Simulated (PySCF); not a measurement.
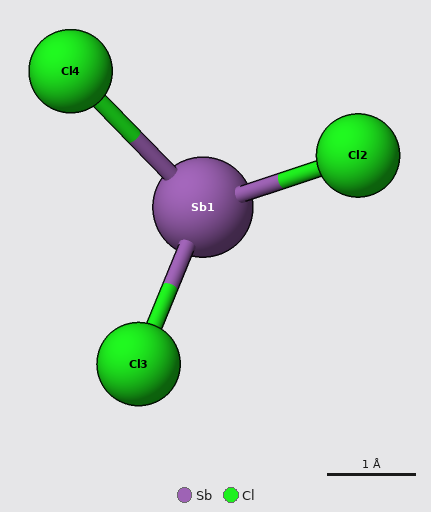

SbCl$_{3}$, before the relaxation. A ball-and-stick model, seen face on.

The start comes from GFN2-xTB.

Computed with PySCF 2.14.0, density-fitted response routines, PBE0-D3(BJ)/def2-SVP geometry optimisation, gas phase.

```xyz
4

Sb   -0.0051    0.0058    0.9295
Cl    2.0051   -0.0297   -0.2994
Cl   -0.9759    1.7469   -0.3248
Cl   -1.0242   -1.7230   -0.3052
```

> Predict the outcome.

After 7 geometry steps the energy has fallen by 0.65 kcal/mol. The largest force component goes from 0.29 to 0.032 eV/Å. Cl3 moves most after the best rigid fit: 0.062 Å. By element the largest moves are Cl 0.062 Å, Sb 0.059 Å. Near-neighbour distances that change, for instance: Sb1–Cl2 2.356 → 2.365 Å. Among the angles between lasting bonds that change: Cl2–Sb1–Cl3 94.9° → 98.3°.

Final geometry:

```xyz
4

Sb   -0.0052    0.0091    0.8709
Cl    2.0604   -0.0386   -0.2798
Cl   -1.0089    1.7947   -0.3044
Cl   -1.0462   -1.7651   -0.2868
```

After the run, drawn alike:

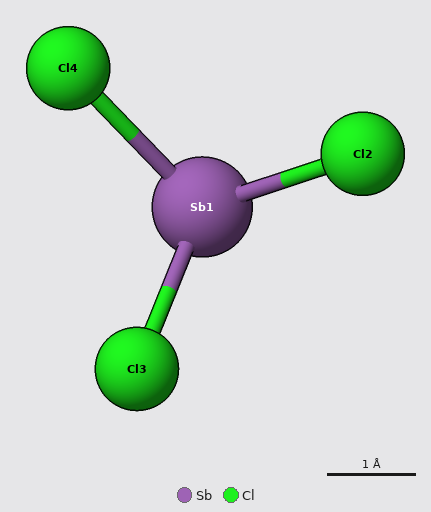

Timing: the PBE0-D3(BJ)/def2-SVP geometry optimisation behind this (4 atoms in its input) took 22 s of wall time on one thread (processor not recorded).
